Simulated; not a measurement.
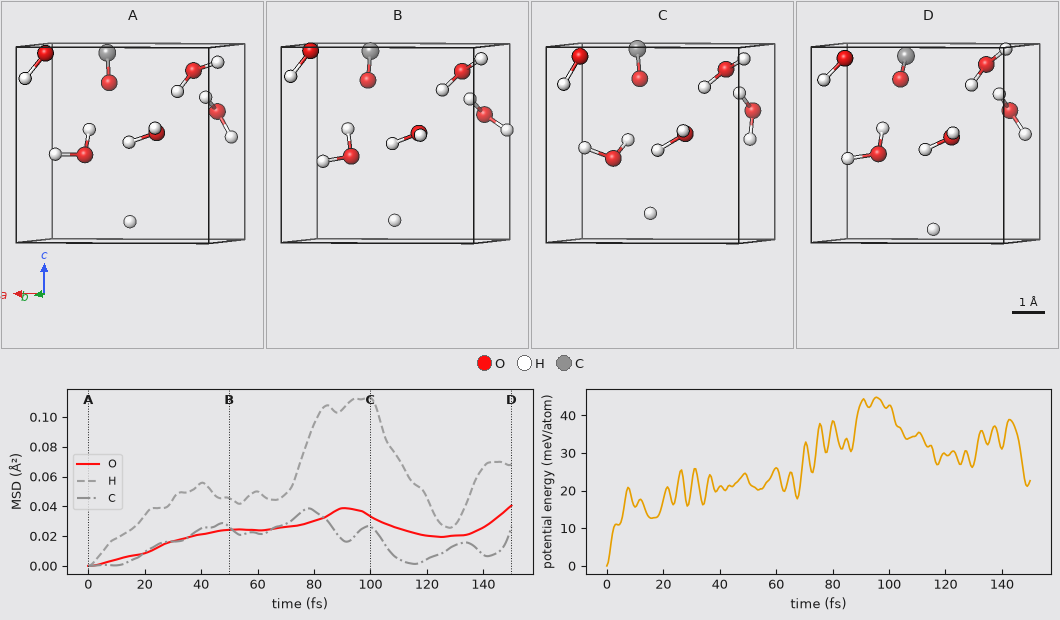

First-principles dynamics of a periodic cell with 4 H2O + 1 HCOOH at 0.824 g/cm³, 150 fs long. Frames (A at 0 fs, B at 50 fs, C at 100 fs, D at 150 fs) and the history of the run. A ball-and-stick model of the simulation cell, seen from a free direction.

Theory: DFT PBE, scalar-relativistic, plane waves, PAW. Settings: plane-wave cutoff 420 eV; k-point mesh 1 × 1 × 1; Fermi-Dirac smearing 0.05 eV; Langevin thermostat (NVT); set temperature 300 K; time step 0.5 fs; friction 0.02 per fs.

What happens in this trajectory?

Answer. The mean temperature in the second half is 319 K (standard deviation 57 K). The potential energy still changes at the end, so equilibrium isn't shown. The potential energy in the second half lies on average 34.3 meV per atom above the first frame. In the second half of the run the atoms are, in the root-mean-square, this far from where they began (common drift taken out): H 0.27 Å, O 0.17 Å, C 0.13 Å. The heavy atoms stay within a fraction of a molecule's size of their starting places; so short a run doesn't tell a liquid from a solid.

Limits of the set-up: the periodic images lie only 6.2 Å apart, so the values are limited by the cell's size.

A run of the PBE dynamics calculation behind this (17 atoms in its input) took 4.6 min (wall time) on one thread of Arm Neoverse V2. Command: `dft run input.yaml --threads 1 --pin off --max-ram 3072MiB --backend cpu --events-out ev --progress --plain --runs-dir out`. The host was shared, and the program was a development build.
